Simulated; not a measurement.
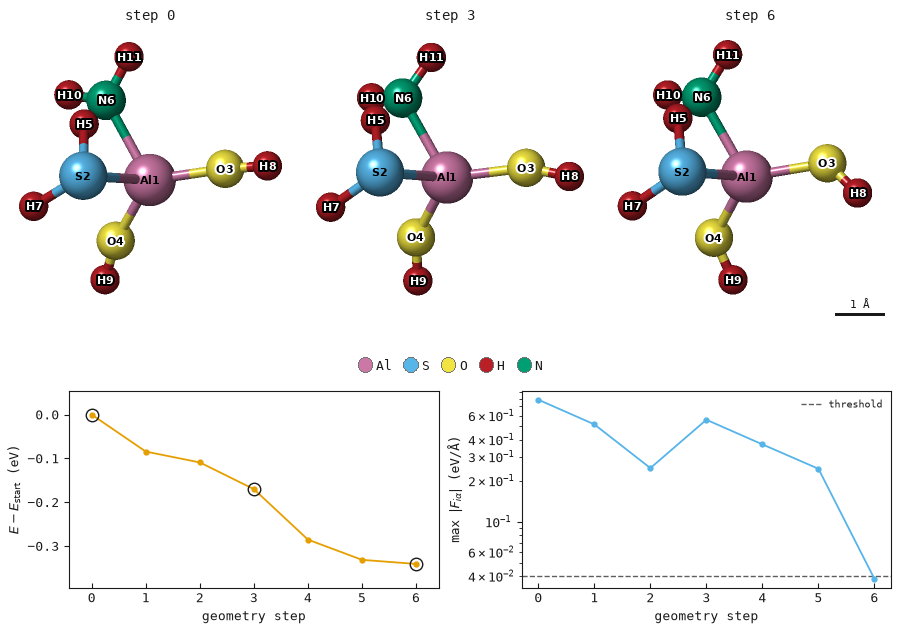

Frames of a constrained relaxation of AlNH6SO2, marked on the history of the run. A ball-and-stick model, seen face on.

The reaction that was planned forms Al1–N6, S2–H5 and breaks Al1–S2, H5–N6 (atoms numbered from 1 in input order).

These are results of RKS PBE0-D4/def2-SVP, not measurements.

The input:
```yaml
crystal:
  periodic: [false, false, false]
  atoms:
    - {symbol: Al, position_ang: [-0.202300, -0.602700, -0.169500]}
    - {symbol: S, position_ang: [0.139500, 1.548300, -1.363300]}
    - {symbol: O, position_ang: [-1.757000, -1.014100, -0.493400]}
    - {symbol: O, position_ang: [1.210900, -1.394700, -0.459600]}
    - {symbol: H, position_ang: [0.057700, 1.367500, 0.155200]}
    - {symbol: N, position_ang: [-0.062400, 0.524500, 1.337800]}
    - {symbol: H, position_ang: [1.458400, 1.410200, -1.330900]}
    - {symbol: H, position_ang: [-2.628800, -1.221800, -0.784300]}
    - {symbol: H, position_ang: [1.902300, -1.981000, -0.718400]}
    - {symbol: H, position_ang: [0.751000, 0.581200, 1.936400]}
    - {symbol: H, position_ang: [-0.869400, 0.782700, 1.890000]}
basis:
  gaussian: {orbitals: def2-SVP}
hamiltonian: {xc: pbe0, dispersion: d4}
relax: {f_tol: 0.04, max_steps: 150, escape_saddle: false, constraints: [{distance: [0, 5]}, {distance: [1, 4]}, {distance: [0, 1]}, {distance: [4, 5]}]}
```

Launched with:
```bash
dft run in.yaml --threads 8 --pin off --events-out ev --progress --plain --max-ram 19148MiB
```

What happens along the run?

After 6 geometry steps the energy has fallen by 0.341 eV. Largest force component left free by the constraints: 0.78 eV/Å at the start, 0.038 eV/Å at the end. The largest moves after the best rigid fit, 0.60 Å, are those of H8 and H9. By element the largest moves are H 0.60 Å, O 0.20 Å, N 0.13 Å, Al 0.09 Å, S 0.09 Å. Near-neighbour distances that change, for instance: Al1–O3 1.641 → 1.707 Å, Al1–O4 1.646 → 1.710 Å, S2–H7 1.327 → 1.351 Å, O3–H8 0.942 → 0.956 Å. Bond angles that change, for instance: Al1–O3–H8 173.3° → 127.4°, Al1–O4–H9 167.8° → 126.0°, Al1–N6–H10 124.5° → 118.5°. Cost: 9 s on 8 threads of Arm Neoverse V1, with other jobs on the host. From step 0 to 3: H atoms move most (0.26 Å), energy −0.170 eV. From step 3 to 6: H8 moves most (0.41 Å), energy −0.171 eV.
